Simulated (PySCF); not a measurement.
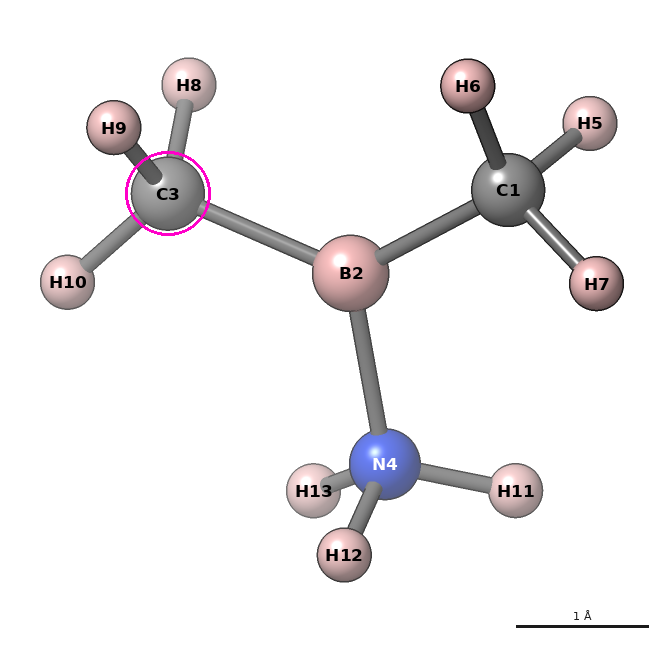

Orthographic view. Atoms fade into the background with distance from the viewer. State: charge +1, singlet. The geometry was computed by an optimisation with PBE0-D3(BJ)/def2-SVP. No frequency run is at hand to confirm it as a minimum.

Name the neighbours of the circled atom.

The circled atom is C3; it is bonded to B2, H8, H9, H10.

What is the shortest path along bonds from the circled atom to H6?

C3–B2–C1–H6, 3 bonds; through space the two are 2.98 Å apart.

Of N4 and H12, which is nearer the viewer?

H12; the bond to N4 points away from the viewer, so it looks shorter than its 1.03 Å.

Run time: the PBE0-D3(BJ)/def2-SVP geometry optimisation behind this (13 atoms in its input) took 14 s of wall time on one thread (processor not recorded).
